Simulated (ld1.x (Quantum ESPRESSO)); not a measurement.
# An ultrasoft potential for bromine, from input to tests

Do these settings give a usable potential? It is generated, then checked for transferability, scattering, ghosts and hardness.

The numbers are computed with ld1.x (Quantum ESPRESSO) 7.5 (PBEsol, fully relativistic, spin-unpolarised reference atom).

**1. The atom and the settings**

Typed settings, in words:

| Item | Value |
| --- | --- |
| element | bromine (Br, Z = 35) |
| type | ultrasoft |
| frozen core | [Ar] 3d10 |
| valence charge | 7 |
| reference configuration | 4s2 4p5 |
| partial waves | 4s (bound): rcut 1.05, rcutus 1.35 bohr; 4s channel at -0.7 Ry: rcut 1.05, rcutus 1.35 bohr; 4p (bound): rcut 1.40, rcutus 1.80 bohr; 4p channel at 0.75 Ry: rcut 1.40, rcutus 1.80 bohr; 4d channel at 0.3 Ry: rcut 1.50, rcutus 1.85 bohr |
| local potential | all-electron potential smoothed inside 1.05 bohr (lloc = -1) |
| core correction | Bessel-smoothed model core inside 1.00 bohr |
| augmentation charge | PSQ, inside the norm-conserving radii |

The nodes and maxima of the atom's own shells, from an earlier all-electron run, set the scale for the radii.

All-electron outer shells of the reference configuration (PBEsol, scalar-relativistic, ld1.x):

| shell | level (eV) | outermost node (bohr) | outermost maximum (bohr) |
| --- | --- | --- | --- |
| 3p | -173.26 | 0.21 | 0.48 |
| 3d | -66.71 | – | 0.43 |
| 4s | -20.13 | 0.67 | 1.41 |
| 4p | -7.85 | 0.70 | 1.66 |

**2. Generation**

The input, Br.in:

```
 &input
   title='Br', zed=35., rel=2, dft='PBESOL', iswitch=3,
   config='[Ar] 3d10 4s2 4p5 4d-2', rel_dist='average',
   nld=5, rlderiv=2.00, eminld=-3.0, emaxld=5.0, deld=0.02
 /
 &inputp
   pseudotype=3, tm=.true., lloc=-1, rcloc=1.05,
   nlcc=.true., new_core_ps=.true., rcore=1.00,
   which_augfun='PSQ', rmatch_augfun_nc=.true.,
   file_pseudopw='Br.UPF', file_wfcaegen='ae.wfc', file_wfcncgen='nc.wfc', file_beta='beta', file_chi='chi', file_wfcusgen='us.wfc'
 /
5
4S  1  0   2.00   0.00  1.05  1.35  0.0
4S  1  0   0.00  -0.70  1.05  1.35  0.0
4P  2  1   5.00   0.00  1.40  1.80  0.0
4P  2  1   0.00   0.75  1.40  1.80  0.0
4D  3  2  -2.00   0.30  1.50  1.85  0.0
 &test
   configts(1)='4s2 4p5'
 /
```

Started as:

```
$ ld1.x < Br.in > Br.out
```

Output in Br.out (without the banner and most projector matrices):

```text
     Program LD1 v.7.5

     !!!!!!!!!!!!!!!!!!! WARNING !!!!!!!!!!!!!!!!!!!!!!!
     Message from routine ld1_readin:
     US requires at least two energies per channel 4D
     !!!!!!!!!!!!!!!!!!!!!!!!!!!!!!!!!!!!!!!!!!!!!!!!!!!

     !!!!!!!!!!!!!!!!!!! WARNING !!!!!!!!!!!!!!!!!!!!!!!
     Message from routine ld1_readin:
     US requires at least two energies per channel 4D
     !!!!!!!!!!!!!!!!!!!!!!!!!!!!!!!!!!!!!!!!!!!!!!!!!!!
     --------------------------- All-electron run ----------------------------

     Br
     dirac relativistic calculation

     atomic number is 35.00
     dft =PBESOL   lsd =0 sic =0 latt =0  beta=0.20 tr2=1.0E-14
     Exchange-correlation= PBESOL
                           (   1   4  10   8   0   0   0)
     mesh =1213 r(mesh) =  98.95369 a.u. xmin = -7.00 dx = 0.01250
     1 Ry =  13.60569312 eV, c = 137.03599908

     n l j   nl                  e(Ry)          e(Ha)          e(eV)
     Spin orbit split results
     1 0 0.5 1S 1( 2.00)      -977.7790      -488.8895    -13303.3605
     2 0 0.5 2S 1( 2.00)      -127.2251       -63.6125     -1730.9851
     2 1 0.5 2P 1( 2.00)      -114.5947       -57.2973     -1559.1402
     2 1 1.5 2P 1( 4.00)      -111.1074       -55.5537     -1511.6933
     3 0 0.5 3S 1( 2.00)       -17.4583        -8.7292      -237.5329
     3 1 0.5 3P 1( 2.00)       -13.0689        -6.5344      -177.8114
     3 1 1.5 3P 1( 4.00)       -12.5666        -6.2833      -170.9770
     3 2 1.5 3D 1( 4.00)        -4.9488        -2.4744       -67.3312
     3 2 2.5 3D 1( 6.00)        -4.8690        -2.4345       -66.2459
     4 0 0.5 4S 1( 2.00)        -1.4793        -0.7397       -20.1270
     4 1 0.5 4P 1( 1.67)        -0.6022        -0.3011        -8.1927
     4 1 1.5 4P 1( 3.33)        -0.5654        -0.2827        -7.6926
     Averaged results
     1 0     1S 1( 2.00)      -977.7790      -488.8895    -13303.3605
     2 0     2S 1( 2.00)      -127.2251       -63.6125     -1730.9851
     2 1     2P 1( 6.00)      -112.2698       -56.1349     -1527.5089
     3 0     3S 1( 2.00)       -17.4583        -8.7292      -237.5329
     3 1     3P 1( 6.00)       -12.7340        -6.3670      -173.2552
     3 2     3D 1(10.00)        -4.9009        -2.4504       -66.6800
     4 0     4S 1( 2.00)        -1.4793        -0.7397       -20.1270
     4 1     4P 1( 5.00)        -0.5776        -0.2888        -7.8593

     final scf error:  5.2E-15 reached in  39 iterations

     Etot =   -5209.737163 Ry,   -2604.868581 Ha,  -70882.085086 eV

     Ekin =    5341.714723 Ry,    2670.857361 Ha,   72677.731265 eV
     Encl =  -12586.982774 Ry,   -6293.491387 Ha, -171254.624967 eV
     Eh   =    2216.429891 Ry,    1108.214945 Ha,   30156.064919 eV
     Exc  =    -180.899002 Ry,     -90.449501 Ha,   -2461.256304 eV

     normalization and overlap integrals

     s(1S/1S) =  1.000000  <r> =   0.0428  <r2> =    0.0025  r(max) =   0.0279
     s(2S/2S) =  1.000000  <r> =   0.1894  <r2> =    0.0424  r(max) =   0.1584
     s(2P/2P) =  1.000000  <r> =   0.1628  <r2> =    0.0325  r(max) =   0.1249
     s(2P/2P) =  1.000000  <r> =   0.1667  <r2> =    0.0340  r(max) =   0.1280
     s(3S/3S) =  1.000000  <r> =   0.5517  <r2> =    0.3504  r(max) =   0.4817
     s(3P/3P) =  1.000000  <r> =   0.5573  <r2> =    0.3642  r(max) =   0.4758
     s(3P/3P) =  1.000000  <r> =   0.5678  <r2> =    0.3779  r(max) =   0.4817
     s(3D/3D) =  1.000000  <r> =   0.5882  <r2> =    0.4296  r(max) =   0.4305
     s(3D/3D) =  1.000000  <r> =   0.5924  <r2> =    0.4356  r(max) =   0.4305
     s(4S/4S) =  1.000000  <r> =   1.6745  <r2> =    3.2205  r(max) =   1.4115
     s(4P/4P) =  1.000000  <r> =   2.0693  <r2> =    5.0499  r(max) =   1.6399
     s(4P/4P) =  1.000000  <r> =   2.1186  <r2> =    5.2984  r(max) =   1.6814

     ------------------------ End of All-electron run ------------------------

     --------------------- Generating US pseudopotential ---------------------

      Generating local potential from pseudized AE potential:
      Matching radius rcloc =   1.0500

      Local pseudo, rcloc= 1.046 Estimated cut-off energy=    22.51 Ry

      Computing core charge for nlcc:

       r > 1.01 : true rho core
      Core charge pseudized with two Bessel functions
      Integrated core pseudo-charge :  13.58

     Fully relativistic calculation: |psi|^2

     Wfc 4S LC norm =  0.99988701 SC norm =  0.00010961 missing  0.00000338

     Wfc 4P LC norm =  0.99992462 SC norm =  0.00007499 missing  0.00000039

     Wfc 4P LC norm =  0.99992783 SC norm =  0.00006503 missing  0.00000714
      Wfc-us  4S rcutus= 1.343  Estimated cut-off energy=    24.08 Ry
      Wfc-us  4S rcutus= 1.343  Estimated cut-off energy=    25.10 Ry
      Wfc-us  4P rcutus= 1.812  Estimated cut-off energy=    23.19 Ry
      Wfc-us  4P rcutus= 1.812  Estimated cut-off energy=    23.11 Ry
      Wfc-us  4P rcutus= 1.812  Estimated cut-off energy=    26.40 Ry
      Wfc-us  4P rcutus= 1.812  Estimated cut-off energy=    26.06 Ry
      Wfc-us  4D rcutus= 1.858  Estimated cut-off energy=    30.55 Ry
      Wfc-us  4D rcutus= 1.858  Estimated cut-off energy=    30.53 Ry

     Q pseudized with Bessel functions
     Expected ecutrho=     219.0498 due to l1=  0   l2=  2

     ------------------- End of pseudopotential generation -------------------

     [... the all-electron block is printed once more ...]


     Computing logarithmic derivative in   1.99057
     Computing logarithmic derivative in   1.99057
     Computing the partial wave expansion
     R is outside the sphere for l=    0 j= 0.50
     R is outside the sphere for l=    0 j= 0.50
     R is outside the sphere for l=    1 j= 0.50
     R is outside the sphere for l=    1 j= 0.50
     R is outside the sphere for l=    1 j= 1.50
     R is outside the sphere for l=    1 j= 1.50
     R is outside the sphere for l=    2 j= 1.50
     R is outside the sphere for l=    2 j= 2.50

     ---------------------- Testing the pseudopotential ----------------------

     Br
     dirac relativistic calculation

     atomic number is 35.00   valence charge is  7.00
     dft =PBESOL   lsd =0 sic =0 latt =0  beta=0.20 tr2=1.0E-14
     mesh =1213 r(mesh) =  98.95369 xmin = -7.00 dx = 0.01250

     n l  j  nl             e AE (Ry)       e PS (Ry)    De AE-PS (Ry)
     1 0 0.5 4S   1( 2.00)       -1.47931       -1.47932        0.00001
     2 1 0.5 4P   1( 1.67)       -0.60215       -0.60215       -0.00000
     2 1 1.5 4P   1( 3.33)       -0.56540       -0.56540        0.00001

     eps = 9.5E-18  iter =  4

     Etot =   -5209.737163 Ry,   -2604.868581 Ha,  -70882.085086 eV
     Etotps =   -61.786240 Ry,     -30.893120 Ha,    -840.644626 eV

     Ekin =       9.634569 Ry,       4.817285 Ha,     131.084994 eV
     Encl =     -61.080173 Ry,     -30.540087 Ha,    -831.038092 eV
     Ehrt =      22.449396 Ry,      11.224698 Ha,     305.439590 eV
     Ecxc =     -41.120423 Ry,     -20.560212 Ha,    -559.471861 eV
     (Ecc =     -34.744543 Ry,     -17.372271 Ha,    -472.723587 eV)
     Epseu=       8.330391 Ry,       4.165195 Ha,     113.340743 eV

     ---------------------- End of pseudopotential test ----------------------
```

It took 3.8 s on 1 thread, shared host. This counts the later configuration tests of the new file too.

**3. Transferability test**

The input, Br.test.in:

```
 &input
   title='Br', zed=35., rel=2, dft='PBESOL', iswitch=2,
   config='[Ar] 3d10 4s2 4p5 4d-2', rel_dist='average'
 /
 &test
   file_pseudo='Br.UPF', nconf=8,
   configts(1)='4s2 4p5',
   configts(2)='4s2 4p4',
   configts(3)='4s2 4p3',
   configts(4)='4s2 4p2',
   configts(5)='4s2 4p1',
   configts(6)='4s1 4p6',
   configts(7)='4s1 4p5',
   configts(8)='4s2 4p4.5'
 /
```

Started as:

```
$ ld1.x < Br.test.in > Br.test.out
```

Br.test.out, the pseudopotential blocks:

```text
     ---------------------- Testing the pseudopotential ----------------------

     Br
     dirac relativistic calculation

     atomic number is 35.00   valence charge is  7.00
     dft =PBESOL   lsd =0 sic =0 latt =0  beta=0.20 tr2=1.0E-14
     mesh =1213 r(mesh) =  98.95369 xmin = -7.00 dx = 0.01250

     n l  j  nl             e AE (Ry)       e PS (Ry)    De AE-PS (Ry)
     1 0 0.5 4S   1( 2.00)       -1.47931       -1.47932        0.00001
     2 1 0.5 4P   1( 1.67)       -0.60215       -0.60215       -0.00000
     2 1 1.5 4P   1( 3.33)       -0.56540       -0.56540        0.00001

     eps = 5.9E-18  iter =  4

     Etot =   -5209.737163 Ry,   -2604.868581 Ha,  -70882.085087 eV
     Etotps =   -61.786240 Ry,     -30.893120 Ha,    -840.644625 eV

     Ekin =       9.634569 Ry,       4.817285 Ha,     131.084994 eV
     Encl =     -61.080173 Ry,     -30.540087 Ha,    -831.038092 eV
     Ehrt =      22.449396 Ry,      11.224698 Ha,     305.439590 eV
     Ecxc =     -41.120423 Ry,     -20.560212 Ha,    -559.471861 eV
     (Ecc =     -34.744543 Ry,     -17.372271 Ha,    -472.723587 eV)
     Epseu=       8.330391 Ry,       4.165195 Ha,     113.340743 eV

     ---------------------- End of pseudopotential test ----------------------

     ---------------------- Testing the pseudopotential ----------------------

     Br
     [...]
     n l  j  nl             e AE (Ry)       e PS (Ry)    De AE-PS (Ry)
     1 0 0.5 4S   1( 2.00)       -2.23397       -2.23469        0.00072
     2 1 0.5 4P   1( 1.33)       -1.31274       -1.31306        0.00032
     2 1 1.5 4P   1( 2.67)       -1.27052       -1.27081        0.00030

     eps = 1.1E-15  iter =  7

     Etot =   -5208.814079 Ry,   -2604.407039 Ha,  -70869.525888 eV
     Etotps =   -60.863038 Ry,     -30.431519 Ha,    -828.083822 eV
     dEtot_ae =       0.923084 Ry
     dEtot_ps =       0.923202 Ry,   Delta E=      -0.000118 Ry

     [...]
     ---------------------- End of pseudopotential test ----------------------

     ---------------------- Testing the pseudopotential ----------------------

     Br
     [...]
     n l  j  nl             e AE (Ry)       e PS (Ry)    De AE-PS (Ry)
     1 0 0.5 4S   1( 2.00)       -3.07588       -3.07855        0.00266
     2 1 0.5 4P   1( 1.00)       -2.10803       -2.10939        0.00136
     2 1 1.5 4P   1( 2.00)       -2.06000       -2.06130        0.00131

     eps = 9.1E-15  iter =  8

     Etot =   -5207.139956 Ry,   -2603.569978 Ha,  -70846.748293 eV
     Etotps =   -59.188184 Ry,     -29.594092 Ha,    -805.296263 eV
     dEtot_ae =       2.597206 Ry
     dEtot_ps =       2.598057 Ry,   Delta E=      -0.000850 Ry

     [...]
     ---------------------- End of pseudopotential test ----------------------

     ---------------------- Testing the pseudopotential ----------------------

     Br
     [...]
     n l  j  nl             e AE (Ry)       e PS (Ry)    De AE-PS (Ry)
     1 0 0.5 4S   1( 2.00)       -3.98590       -3.99243        0.00653  !
     2 1 0.5 4P   1( 0.67)       -2.97042       -2.97412        0.00370
     2 1 1.5 4P   1( 1.33)       -2.91624       -2.91982        0.00358

     eps = 5.0E-16  iter =  9

     Etot =   -5204.639794 Ry,   -2602.319897 Ha,  -70812.731850 eV
     Etotps =   -56.685678 Ry,     -28.342839 Ha,    -771.247935 eV
     dEtot_ae =       5.097369 Ry
     dEtot_ps =       5.100563 Ry,   Delta E=      -0.003194 Ry

     [...]
     ---------------------- End of pseudopotential test ----------------------

     ---------------------- Testing the pseudopotential ----------------------

     Br
     [...]
     n l  j  nl             e AE (Ry)       e PS (Ry)    De AE-PS (Ry)
     1 0 0.5 4S   1( 2.00)       -4.95042       -4.96365        0.01323  !
     2 1 0.5 4P   1( 0.33)       -3.88687       -3.89499        0.00812  !
     2 1 1.5 4P   1( 0.67)       -3.82616       -3.83409        0.00794  !

     eps = 6.1E-15  iter =  7

     Etot =   -5201.253399 Ry,   -2600.626699 Ha,  -70766.657601 eV
     Etotps =   -53.293689 Ry,     -26.646845 Ha,    -725.097578 eV
     dEtot_ae =       8.483764 Ry
     dEtot_ps =       8.492551 Ry,   Delta E=      -0.008788 Ry

     [...]
     ---------------------- End of pseudopotential test ----------------------

     ---------------------- Testing the pseudopotential ----------------------

     Br
     [...]
     n l  j  nl             e AE (Ry)       e PS (Ry)    De AE-PS (Ry)
     1 0 0.5 4S   1( 1.00)       -1.53753       -1.54179        0.00426
     2 1 0.5 4P   1( 2.00)       -0.64710       -0.64739        0.00030
     2 1 1.5 4P   1( 4.00)       -0.60884       -0.60925        0.00041

     eps = 2.2E-15  iter =  9

     Etot =   -5208.828284 Ry,   -2604.414142 Ha,  -70869.719169 eV
     Etotps =   -60.875440 Ry,     -30.437720 Ha,    -828.252559 eV
     dEtot_ae =       0.908878 Ry
     dEtot_ps =       0.910800 Ry,   Delta E=      -0.001922 Ry

     [...]
     ---------------------- End of pseudopotential test ----------------------

     ---------------------- Testing the pseudopotential ----------------------

     Br
     [...]
     n l  j  nl             e AE (Ry)       e PS (Ry)    De AE-PS (Ry)
     1 0 0.5 4S   1( 1.00)       -2.29399       -2.29990        0.00591  !
     2 1 0.5 4P   1( 1.67)       -1.36186       -1.36298        0.00112
     2 1 1.5 4P   1( 3.33)       -1.31836       -1.31960        0.00123

     eps = 4.9E-15  iter =  9

     Etot =   -5207.858773 Ry,   -2603.929387 Ha,  -70856.528295 eV
     Etotps =   -59.905200 Ry,     -29.952600 Ha,    -815.051767 eV
     dEtot_ae =       1.878390 Ry
     dEtot_ps =       1.881040 Ry,   Delta E=      -0.002651 Ry

     [...]
     ---------------------- End of pseudopotential test ----------------------

     ---------------------- Testing the pseudopotential ----------------------

     Br
     [...]
     n l  j  nl             e AE (Ry)       e PS (Ry)    De AE-PS (Ry)
     1 0 0.5 4S   1( 2.00)       -1.84407       -1.84432        0.00025
     2 1 0.5 4P   1( 1.50)       -0.94537       -0.94547        0.00010
     2 1 1.5 4P   1( 3.00)       -0.90592       -0.90602        0.00009

     eps = 4.0E-15  iter =  7

     Etot =   -5209.364069 Ry,   -2604.682035 Ha,  -70877.008895 eV
     Etotps =   -61.413122 Ry,     -30.706561 Ha,    -835.568090 eV
     dEtot_ae =       0.373093 Ry
     dEtot_ps =       0.373118 Ry,   Delta E=      -0.000025 Ry

     [...]
     ---------------------- End of pseudopotential test ----------------------
```

Excitation and ionisation energies from 4s2 4p5, with the error of the potential. The frozen-core shift comes from a second all-electron run, not shown, with the core orbitals held at their reference shape; it is that run's ΔE less the relaxed one.

| valence configuration | charge | ΔE all-electron (eV) | error AE − PS (meV) | frozen-core shift (meV) |
| --- | --- | --- | --- | --- |
| 4s2 4p4 | +1 | 12.559 | -1.6 | +2.4 |
| 4s2 4p3 | +2 | 35.337 | -12 | +19 |
| 4s2 4p2 | +3 | 69.353 | -43 | +74 |
| 4s2 4p1 | +4 | 115.427 | -120 | +207 |
| 4s1 4p6 | 0 | 12.366 | -26 | +4.1 |
| 4s1 4p5 | +1 | 25.557 | -36 | +13 |
| 4s2 4p4.5 | +0.5 | 5.076 | -0.3 | +0.4 |

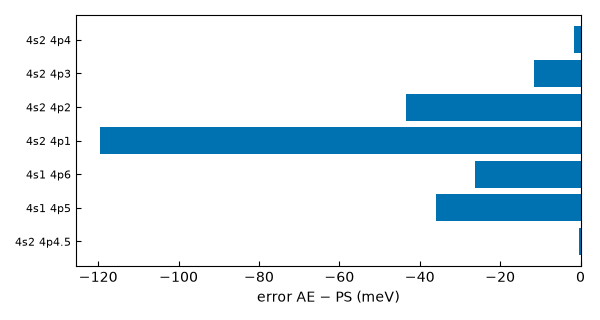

Error of the potential in each test configuration.

**4. Does it scatter like the atom?**

Taken from the files of the generation run. The phase is arctan(r·u′/u) with u = r·R, unwrapped, with energies in Ry. A pole is an energy at which the radial function vanishes at the test radius. The pseudo phase is shifted by a multiple of π to meet the all-electron one at the reference energy. Levels narrower than the energy grid can be missing from the poles. The last column is the largest difference on the grid between −1 and +1 Ry.

| channel | radius (bohr) | reference (Ry) | poles AE | poles PS | window around the reference with phases within 0.05 rad (Ry) | largest difference near zero (rad) |
| --- | --- | --- | --- | --- | --- | --- |
| s | 1.99 | -1.48 | 0.40 | 0.40 | the whole range | 0.000 |
| p1/2 | 1.99 | -0.60 | 1.96 | 1.96 | the whole range | 0.000 |
| p3/2 | 1.99 | -0.57 | 2.11 | 2.11 | the whole range | 0.000 |
| d3/2 | 1.99 | 0.30 | 4.88 | 4.08 | below 1.7 | 0.006 |
| d5/2 | 1.99 | 0.30 | 4.91 | 4.07 | below 1.6 | 0.006 |

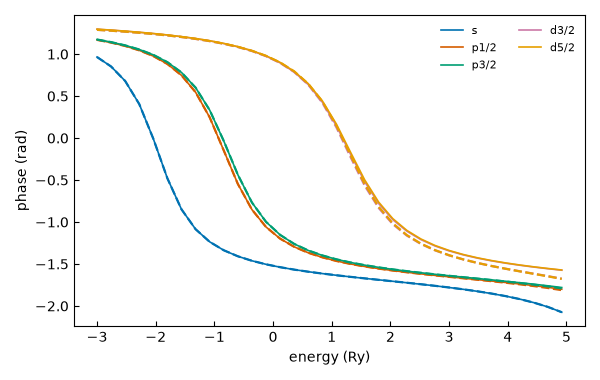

Phases by channel: all-electron solid, pseudo dashed.

**5. Cutoff and ghost test in a Bessel basis**

A separate test, outside the generator: the pseudo-atom's Hamiltonian at the reference potential is diagonalised in spherical Bessel functions j_l(qr) that vanish at 20 bohr, with q² up to the cutoff.

All-electron valence levels (Ry): 4s -1.4793, 4p1/2 -0.6021, 4p3/2 -0.5654. The lowest levels of each channel (Ry) by cutoff; the last column sums, over occupied levels, occupation times the distance from the level at 400 Ry. A positive value at high cutoff is not a bound level.

| cutoff (Ry) | s #1 | s #2 | p1/2 #1 | p3/2 #1 | d3/2 #1 | d5/2 #1 | f #1 | Σ f·Δε (mRy) |
| --- | --- | --- | --- | --- | --- | --- | --- | --- |
| 8 | -1.4460 | -0.0274 | -0.5675 | -0.5378 | 0.0716 | 0.0716 | 0.1180 | 216.6 |
| 12 | -1.4628 | -0.0278 | -0.5949 | -0.5599 | 0.0715 | 0.0715 | 0.1180 | 63.6 |
| 21 | -1.4770 | -0.0280 | -0.6018 | -0.5651 | 0.0715 | 0.0715 | 0.1180 | 6.4 |
| 30 | -2.4241 | -1.4768 | -0.6021 | -0.5654 | 0.0715 | 0.0715 | 0.1180 | 5.3 |
| 45 | -5.1836 | -1.4791 | -0.6022 | -0.5654 | 0.0715 | 0.0715 | 0.1180 | 0.6 |
| 55 | -5.8671 | -1.4792 | -0.6022 | -0.5654 | 0.0715 | 0.0715 | 0.1180 | 0.3 |
| 400 | -6.3079 | -1.4793 | -0.6022 | -0.5654 | 0.0715 | 0.0715 | 0.1180 | 0.0 |

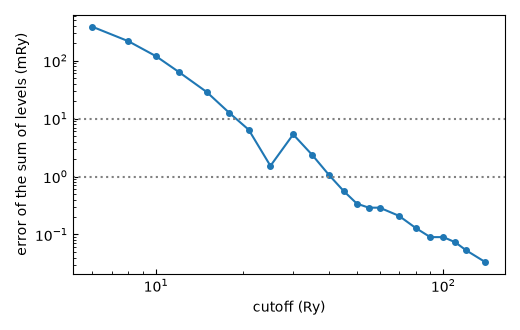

Occupation-weighted error of the valence levels against the cutoff; the dotted lines mark 10 and 1 mRy.

The sum stays within 10 mRy from 21 Ry and within 1 mRy from 45 Ry. The sum leaves out empty levels, which can need more. Ghost test: ghost state, bound below the all-electron valence or empty levels of the same l: s at -85.8 eV.

**6. Summary of results**

| quantity | value |
| --- | --- |
| cutoffs for 10 and 1 mRy, occupied levels | 21 Ry and 45 Ry |
| bound ghosts | s at -85.82 eV |
| largest test error (AE − PS) | -120 meV, for 4s2 4p1 |
| largest phase difference near zero energy, channels read | 0.006 rad |
| lowest eigenvalue of the overlap (Bessel basis) | 0.468 (s) |
| density cutoff estimated by the generator | 219 Ry |

**Reading.** A bound ghost (s) makes it unfit for use: electrons can fall into a state that the atom doesn't have. By total energies transferability is fair for so large an energy: the largest error is 120 meV on 115.4 eV, for 4s2 4p1. That test lies far up in energy; among those under 40 eV, nearer to bonding, the largest error is 36 meV. By its cutoff, 21 Ry for the looser tolerance, it is soft on the atom at that tolerance. The slowest occupied level is 4s: taken alone it needs 40 Ry to come within 1 mRy, against 18 Ry for 4p. Near zero energy the phases of the channels with partial waves agree within 0.006 rad.
